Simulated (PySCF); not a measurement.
## Electronic structure of GaS (doublet) in real space

```xyz
2

Ga    0.0000    0.0000   -0.6582
S     0.0000    0.0000    1.4188
```

These are results of PBE0/def2-TZVPP, non-relativistic Hamiltonian with scalar-relativistic core potentials where named, at a bond length of 2.077 Å (PySCF), not measurements.

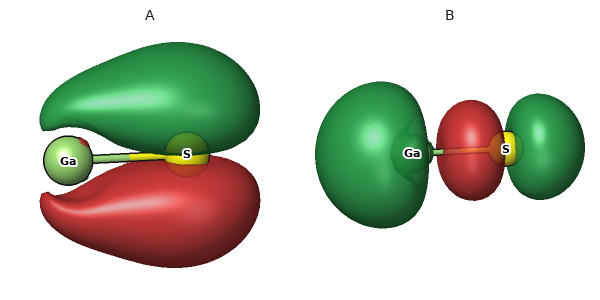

Figure 1. Two frontier α-spin orbitals, each drawn at the value that holds 80 % of its norm (green and red are the two phases), in no order; of a degenerate pair one member is drawn.

### Name the orbitals and rank them from lowest to highest energy.

Orbital B: σ, occupied in this spin, −7.59 eV; shared between the atoms (Ga 60 %, S 40 %).
Orbital A: π, occupied in this spin, −7.30 eV; mainly on S (85 %).

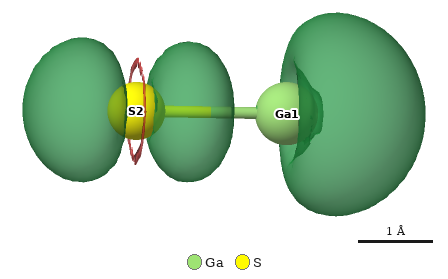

Figure 2. Isosurfaces of the spin density at +0.02 (green) and −0.02 e/Å³ (red), seen from one side.

### Where is the unpaired spin?

The unpaired spin (1 electron) lies mostly on Ga1 (about 0.6) and S2 (about 0.4), in electrons by Hirshfeld's partition.

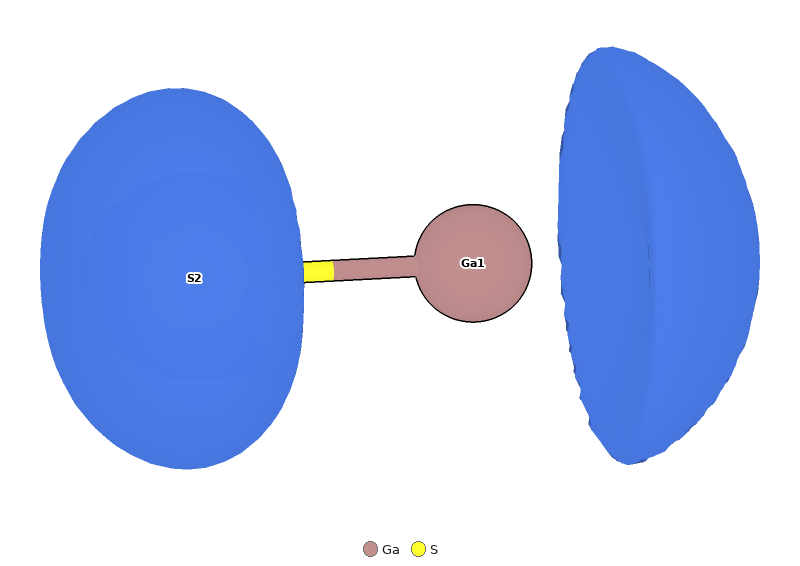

Figure 3. Isosurface of the electron localisation function at 0.8 (blue), seen from one side. Core shells and regions of very low density are left out.

### Identify the bonds, lone pairs and shells in this picture.

The ELF exceeds this value in one lobe on Ga, pointing away from the bonds (non-bonding electrons) and one region wrapped around S (its valence shell).


Ga–S (2.08 Å): the ELF peaks at about 0.70 in the valence shell of S, 0.9 Å from its nucleus, and is about 0.55 at the midpoint.
